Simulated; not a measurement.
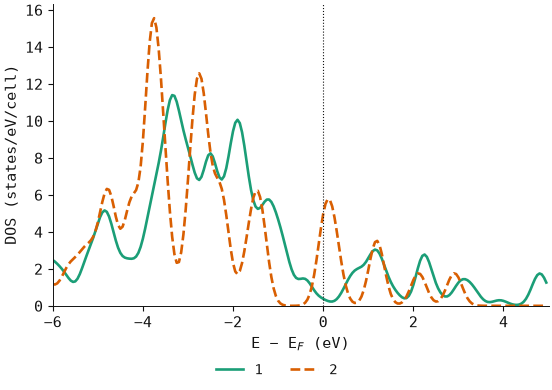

Densities of states of two runs on NaBPd3, space group Pm-3m (No. 221), 5 atoms in the cell, each from its own Fermi level, built from the levels of each run's k mesh with Gaussians 0.4 eV wide, which blur the band edges.

Input of the base run:

```
crystal:
  lattice:
    - [4.107433, 0.0, 0.0]
    - [0.0, 4.107433, 0.0]
    - [0.0, 0.0, 4.107433]
  atoms:
    - { symbol: Na, position: [0.0, 0.0, 0.0] }
    - { symbol: B, position: [0.5, 0.5, 0.5] }
    - { symbol: Pd, position: [0.0, 0.5, 0.5] }
    - { symbol: Pd, position: [0.5, 0.0, 0.5] }
    - { symbol: Pd, position: [0.5, 0.5, 0.0] }
  symmetry: { tolerance: 0.0003 }
kpoints:
  mp_grid: { grid: [5, 5, 5], shift: [0, 0, 0] }
magnetization:
  spin_polarized: false
scf:
  occupations: { method: gaussian, width: 0.0715 }
hamiltonian:
  pseudopotentials: { kind: paw }
  xc: pbesol
basis:
  ecutwfc: 420
output:
  forces: true
  stress: true
  eigenvalues: true
```

Run as:
```bash
dft run input.yaml --threads 1 --pin off --max-ram 2560MiB --backend cpu --events-out ev --progress --plain --runs-dir out
```

The second run changes kpoints.mp_grid.grid from [5, 5, 5] to [2, 2, 2].

> Which curve is the changed run?

Curve 2. Both runs have no gap on their mesh. The coarser mesh has fewer levels, so its curve breaks up into taller, sparser peaks. The free energy rises by 164 meV an atom. The changed setting is too loose to trust, so the base run is the one to use.

On the base run: The structure was built from a prototype or by substitution, so it need not be a known phase.

Timing: of two timed runs behind this (inputs of 5 atoms), the shorter took 1.2 s of wall time and the longer 1.5 s, on one thread (processor not recorded). The program was a development build.
